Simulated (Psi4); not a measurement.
**C2HF2: single-point calculation**

System: C2HF2, multiplicity 2, SMILES F[C]=CF.
Method: MP2.5/cc-pVDZ, UHF (Psi4 1.11).

The geometry comes from this level: PBE0-D4/def2-TZVP.

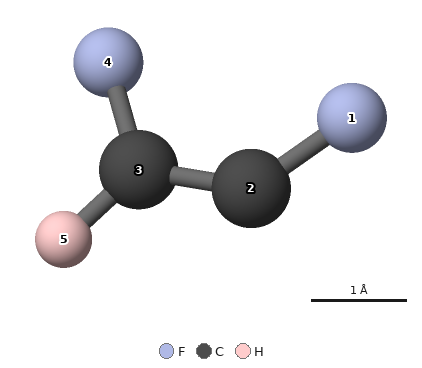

*The input geometry (ball-and-stick view, seen at a tilt; atoms are numbered from 1 in the order of the input).*

Bond lengths as drawn: C–C 1.31 Å, C–F 1.29 to 1.34 Å and C–H 1.08 Å.

Results in brief

| quantity | value |
| --- | --- |
| outcome | converged |
| total energy | −275.683644 hartree |
| SCF energy | −275.089960 hartree |
| MP2 energy | −275.676595 hartree |
| correlation energy | −0.593684 hartree |
| basis functions | 61 |
| ⟨S²⟩ | 0.938 |
| hardware | 1 thread of AMD EPYC (Zen 5), 16 GiB of memory available, shared host |
| wall time | 4.8 s |
| peak memory | 0.29 GiB |

Remarks

Settings noted for this run: soscf set to true; guess set to sapgau; r_convergence set to 1e-09. Also noted for this run: spin contaminated. ⟨S²⟩ is 0.94 against 0.75 for a pure state: the solution is spin-contaminated.

The input (c2hf2.json)
```
{
 "schema_name": "qcschema_input",
 "schema_version": 1,
 "molecule": {
  "schema_name": "qcschema_molecule",
  "schema_version": 2,
  "symbols": ["F", "C", "C", "F", "H"],
  "geometry": [-1.9830786, 0.89950964, -2.80851097, -0.19653152, -0.34071762, -1.68790337, 0.59356298, -0.33089104, 0.66386079, -0.45731372, 1.13307978, 2.44662841, 2.13746922, -1.50025357, 1.30769048],
  "molecular_charge": 0,
  "molecular_multiplicity": 2
 },
 "driver": "energy",
 "model": {
  "method": "mp2.5",
  "basis": "cc-pVDZ"
 },
 "keywords": {
  "reference": "uhf",
  "freeze_core": true,
  "mp_type": "conv",
  "soscf": true,
  "guess": "sapgau",
  "r_convergence": 1e-09,
  "maxiter": 100
 }
}
```

Launched with:
```bash
psi4 --qcschema c2hf2.json -n 1 --memory 1600MB
```

Output
```
Psi4 1.11 release

   => Loading Basis Set <=

    Name: CC-PVDZ
    Role: ORBITAL
    Keyword: BASIS

         ---------------------------------------------------------
                                   SCF
                              UHF Reference
                        1 Threads,   1525 MiB Core
         ---------------------------------------------------------

  ==> Geometry <==

    Molecular point group: c1
    Full point group: C1

    Geometry (in Bohr), charge = 0, multiplicity = 2:

       Center              X                  Y                   Z               Mass
    ------------   -----------------  -----------------  -----------------  -----------------
         F           -1.357013756590     0.438517239647    -2.525265466491    18.998403162730
         C            0.429533323410    -0.801710020353    -1.404657866491    12.000000000000
         C            1.219627823410    -0.791883440353     0.947106293509    12.000000000000
         F            0.168751123410     0.672087379647     2.729873913509    18.998403162730
         H            2.763534063410    -1.961245970353     1.590935983509     1.007825032230

  Running in c1 symmetry.

  Rotational constants: A =      0.89566  B =      0.18401  C =      0.15265 [cm^-1]
  Rotational constants: A =  26851.12472  B =   5516.59573  C =   4576.37418 [MHz]
  Nuclear repulsion =  105.172288007748520

  Charge       = 0
  Multiplicity = 2
  Electrons    = 31
  Nalpha       = 16
  Nbeta        = 15

  ==> Algorithm <==

  SCF Algorithm Type is PK.
  DIIS enabled.
  MOM disabled.
  Fractional occupation disabled.
  Guess Type is SAPGAU.
  Energy threshold   = 1.00e-08
  Density threshold  = 1.00e-08
  Integral threshold = 1.00e-12

  ==> Primary Basis <==

  Basis Set: CC-PVDZ
    Blend: CC-PVDZ
    Number of shells: 27
    Number of basis functions: 61
    Number of Cartesian functions: 65
    Spherical Harmonics?: true
    Max angular momentum: 2

   => Loading Basis Set <=

    Name: SAP_HELFEM_LARGE
    Role: ORBITAL
    Keyword: SAPGAU_BASIS

  ==> Integral Setup <==

  Using in-core PK algorithm.
   Calculation information:
      Number of atoms:                   5
      Number of AO shells:              27
      Number of primitives:             93
      Number of atomic orbitals:        65
      Number of basis functions:        61

      Integral cutoff                 1.00e-12
      Number of threads:                 1

  Performing in-core PK
  Using 3577772 doubles for integral storage.
  We computed 69980 shell quartets total.
  Whereas there are 71631 unique shell quartets.

  ==> DiskJK: Disk-Based J/K Matrices <==

    J tasked:                  Yes
    K tasked:                  Yes
    wK tasked:                  No
    Memory [MiB]:             1144
    Schwarz Cutoff:          1E-12

  Minimum eigenvalue in the overlap matrix is 3.4932380955E-03.
  Reciprocal condition number of the overlap matrix is 8.7111216701E-04.
    Using symmetric orthogonalization.

  ==> Pre-Iterations <==

   -------------------------------------------------------
    Irrep   Nso     Nmo     Nalpha   Nbeta   Ndocc  Nsocc
   -------------------------------------------------------
     A         61      61      16      15      15       1
   -------------------------------------------------------
    Total      61      61      16      15      15       1
   -------------------------------------------------------

  ==> Iterations <==

                        Total Energy        Delta E     RMS |[F,P]|

   @UHF iter   1:  -274.77496587507460   -2.74775e+02   1.26807e-02 ADIIS/DIIS
   @UHF iter   2:  -275.03499779092806   -2.60032e-01   5.47555e-03 ADIIS/DIIS
   @UHF iter   3:  -275.08222070153192   -4.72229e-02   9.98540e-04 SOSCF, nmicro=5
   @UHF iter   4:  -275.08741559893883   -5.19490e-03   7.80898e-04 SOSCF, nmicro=5
   @UHF iter   5:  -275.08990732300634   -2.49172e-03   6.90355e-05 SOSCF, nmicro=5
   @UHF iter   6:  -275.08995835594169   -5.10329e-05   1.78187e-05 SOSCF, nmicro=5
   @UHF iter   7:  -275.08995951937624   -1.16343e-06   3.61792e-06 SOSCF, nmicro=5
   @UHF iter   8:  -275.08995958045489   -6.10787e-08   1.03753e-06 SOSCF, nmicro=5
   @UHF iter   9:  -275.08995958384224   -3.38736e-09   2.14732e-07 SOSCF, nmicro=5
   @UHF iter  10:  -275.08995958403420   -1.91960e-10   6.14193e-08 SOSCF, nmicro=5
   @UHF iter  11:  -275.08995958404483   -1.06297e-11   1.27179e-08 SOSCF, nmicro=5
   @UHF iter  12:  -275.08995958404563   -7.95808e-13   3.62560e-09 SOSCF, nmicro=conv
  Energy and wave function converged.

  ==> Post-Iterations <==

   @Spin Contamination Metric:   1.875987422E-01
   @S^2 Expected:                7.500000000E-01
   @S^2 Observed:                9.375987422E-01
   @S   Expected:                5.000000000E-01
   @S   Observed:                5.000000000E-01

    Orbital Energies [Eh]
    ---------------------

    Alpha Occupied:

       1A    -26.358447     2A    -26.321186     3A    -11.367162
       4A    -11.333150     5A     -1.691760     6A     -1.637508
       7A     -1.082568     8A     -0.870209     9A     -0.788203
      10A     -0.765019    11A     -0.750863    12A     -0.715827
      13A     -0.683033    14A     -0.602055    15A     -0.489179
      16A     -0.414656

    Alpha Virtual:

      17A      0.181781    18A      0.202142    19A      0.266878
      20A      0.428716    21A      0.472181    22A      0.625151
      23A      0.631851    24A      0.663699    25A      0.716125
      26A      0.753775    27A      0.838149    28A      0.855358
      29A      0.911104    30A      1.148712    31A      1.152886
      32A      1.290534    33A      1.293645    34A      1.346784
      35A      1.430318    36A      1.453684    37A      1.549559
      38A      1.595154    39A      1.637039    40A      1.645943
      41A      1.818400    42A      1.912405    43A      1.930962
      44A      1.938987    45A      2.060555    46A      2.109689
      47A      2.284945    48A      2.560011    49A      2.617387
      50A      2.664900    51A      2.990797    52A      3.940208
      53A      3.946004    54A      3.986890    55A      4.002164
      56A      4.135892    57A      4.229700    58A      4.263370
      59A      4.395054    60A      4.485146    61A      4.655039

    Beta Occupied:

       1A    -26.350246     2A    -26.320458     3A    -11.344084
       4A    -11.327347     5A     -1.667617     6A     -1.634890
       7A     -1.047119     8A     -0.847761     9A     -0.763007
      10A     -0.729411    11A     -0.723611    12A     -0.699888
      13A     -0.684965    14A     -0.594045    15A     -0.399882

    Beta Virtual:

      16A      0.090403    17A      0.202073    18A      0.216164
      19A      0.293491    20A      0.451376    21A      0.494732
      22A      0.632186    23A      0.643966    24A      0.682661
      25A      0.765240    26A      0.806318    27A      0.851263
      28A      0.896667    29A      0.912559    30A      1.170317
      31A      1.170857    32A      1.302022    33A      1.311532
      34A      1.381630    35A      1.469532    36A      1.481238
      37A      1.555028    38A      1.610042    39A      1.643926
      40A      1.659083    41A      1.832478    42A      1.919703
      43A      1.944413    44A      1.945099    45A      2.082059
      46A      2.112258    47A      2.303699    48A      2.570213
      49A      2.625077    50A      2.668225    51A      3.001498
      52A      3.954588    53A      3.961102    54A      3.984969
      55A      3.999632    56A      4.140159    57A      4.243999
      58A      4.270376    59A      4.403907    60A      4.491773
      61A      4.665411

    Final Occupation by Irrep:
              A
    DOCC [    15 ]
    SOCC [     1 ]
    NA   [    16 ]
    NB   [    15 ]

  @UHF Final Energy:  -275.08995958404563

   => Energetics <=

    Nuclear Repulsion Energy =            105.1722880077485200
    One-Electron Energy =                -589.5193387333220016
    Two-Electron Energy =                 209.2570911415278374
    Total Energy =                       -275.0899595840456300

  UHF NO Occupations:
  HONO-2 :   14  A 1.9980717
  HONO-1 :   15  A 1.9060227
  HONO-0 :   16  A 1.0000000
  LUNO+0 :   17  A 0.0939773
  LUNO+1 :   18  A 0.0019283
  LUNO+2 :   19  A 0.0009047
  LUNO+3 :   20  A 0.0007073

Computation Completed

Properties will be evaluated at   0.000000,   0.000000,   0.000000 [a0]

Properties computed using the SCF density matrix

 Multipole Moments:

 ------------------------------------------------------------------------------------
     Multipole            Electronic (a.u.)      Nuclear  (a.u.)        Total (a.u.)
 ------------------------------------------------------------------------------------

 L = 1.  Multiply by 2.5417464519 to convert [e a0] to [Debye]
 Dipole X            :         -1.4278452            1.9641372            0.5362920
 Dipole Y            :          1.0310247           -1.5273652           -0.4963405
 Dipole Z            :         -0.7631683            0.6871026           -0.0760657
 Magnitude           :                                                    0.7346762

 ------------------------------------------------------------------------------------

	total time  =          2 seconds =       0.03 minutes
 MINTS: Wrapper to libmints.

   Calculation information:
      Number of threads:                 1
      Number of atoms:                   5
      Number of AO shells:              27
      Number of SO shells:              27
      Number of primitives:             93
      Number of atomic orbitals:        65
      Number of basis functions:        61

      Number of irreps:                  1
      Integral cutoff                 1.00e-12
      Number of functions per irrep: [  61 ]

 OEINTS: Overlap, kinetic, potential, dipole, and quadrupole integrals
         stored in file 35.

      Computing two-electron integrals...done
      Computed 1693185 non-zero two-electron integrals.
        Stored in file 33.

  Module OCC Options:
  ----------------------------------------------------------------------------
  ACTIVE                        => (empty)
  BASIS_RELATIVISTIC            => (empty)
  BENCH                         => (empty)
  CACHELEVEL                    => (empty)
  CCL_ENERGY                    => (empty)
  CC_MAXITER                    => (empty)
  CC_TYPE                       => (empty)
  CEPA_OS_SCALE                 => (empty)
  CEPA_SOS_SCALE                => (empty)
  CEPA_SS_SCALE                 => (empty)
  CEPA_TYPE                     => (empty)
  CI_TYPE                       => (empty)
  CUBEPROP_BASIS_FUNCTIONS      => (empty)
  CUBEPROP_FILEPATH             => (empty)
  CUBEPROP_ISOCONTOUR_THRESHOLD => (empty)
  CUBEPROP_ORBITALS             => (empty)
  CUBEPROP_TASKS                => (empty)
  CUBIC_BASIS_TOLERANCE         => (empty)
  CUBIC_BLOCK_MAX_POINTS        => (empty)
  CUBIC_GRID_OVERAGE            => (empty)
  CUBIC_GRID_SPACING            => (empty)
  CUTOFF                        => (empty)
  DDX                           => (empty)
  DEBUG                         => (empty)
  DERTYPE                       => (empty)
  DF_BASIS_CC                   => (empty)
  DIE_IF_NOT_CONVERGED          => (empty)
  DIIS_MAX_VECS                 => (empty)
  DIIS_MIN_VECS                 => (empty)
  DKH_ORDER                     => (empty)
  DOCC                          => (empty)
  DO_DIIS                       => (empty)
  DO_LEVEL_SHIFT                => (empty)
  DO_SCS                        => (empty)
  DO_SOS                        => (empty)
  E3_SCALE                      => (empty)
  EA_POLES                      => (empty)
  EKT_EA                        => (empty)
  EKT_IP                        => (empty)
  EP_EA_POLES                   => (empty)
  EP_IP_POLES                   => (empty)
  EP_MAXITER                    => (empty)
  EXTERNAL_POTENTIAL_SYMMETRY   => (empty)
  E_CONVERGENCE                 => 1e-06           !
  FREEZE_CORE                   => 1               !
  FREEZE_CORE_POLICY            => (empty)
  FROZEN_DOCC                   => (empty)
  FROZEN_UOCC                   => (empty)
  INTEGRAL_PACKAGE              => (empty)
  IP_POLES                      => (empty)
  LEVEL_SHIFT                   => (empty)
  LITERAL_CFOUR                 => (empty)
  LS_THC_BASIS_TOLERANCE        => (empty)
  LS_THC_DF                     => (empty)
  LS_THC_PRUNING_SCHEME         => (empty)
  LS_THC_RADIAL_POINTS          => (empty)
  LS_THC_SPHERICAL_POINTS       => (empty)
  LS_THC_S_EPSILON              => (empty)
  LS_THC_WEIGHTS_TOLERANCE      => (empty)
  MAT_NUM_COLUMN_PRINT          => (empty)
  MAX_MOGRAD_CONVERGENCE        => (empty)
  MAX_RADIAL_MOMENT             => (empty)
  MBIS_D_CONVERGENCE            => (empty)
  MBIS_MAXITER                  => (empty)
  MBIS_PRUNING_SCHEME           => (empty)
  MBIS_RADIAL_POINTS            => (empty)
  MBIS_SPHERICAL_POINTS         => (empty)
  MOGRAD_DAMPING                => (empty)
  MOLDEN_WITH_VIRTUAL           => (empty)
  MO_MAXITER                    => (empty)
  MO_READ                       => (empty)
  MO_STEP_MAX                   => (empty)
  MO_WRITE                      => (empty)
  MP2_OS_SCALE                  => (empty)
  MP2_SOS_SCALE                 => (empty)
  MP2_SOS_SCALE2                => (empty)
  MP2_SS_SCALE                  => (empty)
  MP2_TYPE                      => (empty)
  MP_TYPE                       => CONV            !
  NAT_ORBS                      => (empty)
  NUM_FROZEN_DOCC               => (empty)
  NUM_FROZEN_UOCC               => (empty)
  NUM_GPUS                      => (empty)
  OCC_ORBS_PRINT                => (empty)
  OEPROP                        => (empty)
  OPT_METHOD                    => (empty)
  ORBITAL_OPTIMIZER_PACKAGE     => (empty)
  ORB_OPT                       => FALSE           !
  ORB_RESP_SOLVER               => (empty)
  ORTH_TYPE                     => (empty)
  OS_SCALE                      => (empty)
  PARENT_SYMMETRY               => (empty)
  PCG_BETA_TYPE                 => (empty)
  PCG_CONVERGENCE               => (empty)
  PCG_MAXITER                   => (empty)
  PCM                           => (empty)
  PE                            => (empty)
  PRINT                         => (empty)
  PRINT_NOONS                   => (empty)
  PROPERTIES                    => (empty)
  PROPERTIES_ORIGIN             => (empty)
  PUREAM                        => (empty)
  QC_MODULE                     => (empty)
  RAS1                          => (empty)
  RAS2                          => (empty)
  RAS3                          => (empty)
  RAS4                          => (empty)
  RELATIVISTIC                  => (empty)
  RELAXED                       => (empty)
  REMP_A                        => (empty)
  RESTRICTED_DOCC               => (empty)
  RESTRICTED_UOCC               => (empty)
  RMS_MOGRAD_CONVERGENCE        => (empty)
  R_CONVERGENCE                 => 1e-09           !
  SCF_TYPE                      => (empty)
  SCREENING                     => (empty)
  SCS_TYPE                      => (empty)
  SOCC                          => (empty)
  SOS_TYPE                      => (empty)
  SPIN_SCALE_TYPE               => NONE            !
  SS_SCALE                      => (empty)
  SYMMETRIZE                    => (empty)
  TPDM_ABCD_TYPE                => (empty)
  WFN                           => (empty)
  WFN_TYPE                      => OMP2.5          !
  WRITER_FILE_LABEL             => (empty)
  ZORA_BASIS_TOLERANCE          => (empty)
  ZORA_NR_DEBUG                 => (empty)
  ZORA_PRUNING_SCHEME           => (empty)
  ZORA_RADIAL_POINTS            => (empty)
  ZORA_SPHERICAL_POINTS         => (empty)

 ==============================================================================
 ==============================================================================
 ==============================================================================

                             MP2.5

 ==============================================================================
 ==============================================================================
 ==============================================================================

	MO spaces per irreps...

	IRREP   FC   AOCC  BOCC  AVIR    BVIR  FV
	==========================================
	   A     4    12    11    45     46     0
	==========================================

	Computing MP2 energy using SCF MOs (Canonical MP2)...
	==============================================================================
	Nuclear Repulsion Energy (a.u.)    :   105.17228800774852
	SCF Energy (a.u.)                  :  -275.08995958404563
	REF Energy (a.u.)                  :  -275.08995958404563
	Alpha-Alpha Contribution (a.u.)    :    -0.08238703568500
	Alpha-Beta Contribution (a.u.)     :    -0.42704177792396
	Beta-Beta Contribution (a.u.)      :    -0.07720703282642
	Scaled_SS Correlation Energy (a.u.):    -0.05319802283714
	Scaled_OS Correlation Energy (a.u.):    -0.51245013350875
	SCS-MP2 Total Energy (a.u.)        :  -275.65560774039153
	SOS-MP2 Total Energy (a.u.)        :  -275.64511389534675
	SCSN-MP2 Total Energy (a.u.)       :  -275.37084514462578
	SCS-MP2-VDW Total Energy (a.u.)    :  -275.71637009404401
	SOS-PI-MP2 Total Energy (a.u.)     :  -275.68781807313917
	MP2 Correlation Energy (a.u.)      :    -0.58663584643538
	MP2 Total Energy (a.u.)            :  -275.67659543048103
	==============================================================================

	Computing MP2.5 energy using SCF MOs (Canonical MP2.5)...
	==============================================================================
	Nuclear Repulsion Energy (a.u.)    :   105.17228800774852
	SCF Energy (a.u.)                  :  -275.08995958404563
	REF Energy (a.u.)                  :  -275.08995958404563
	Alpha-Alpha Contribution (a.u.)    :    -0.07964967202945
	Alpha-Beta Contribution (a.u.)     :    -0.43988415261987
	Beta-Beta Contribution (a.u.)      :    -0.07415009907510
	0.5 Energy Correction (a.u.)       :    -0.00704807728903
	MP2.5 Correlation Energy (a.u.)    :    -0.59368392372442
	MP2.5 Total Energy (a.u.)          :  -275.68364350777006
	==============================================================================

	total time  =          1 seconds =       0.02 minutes

    Psi4 run time: 0:00:04.00
```
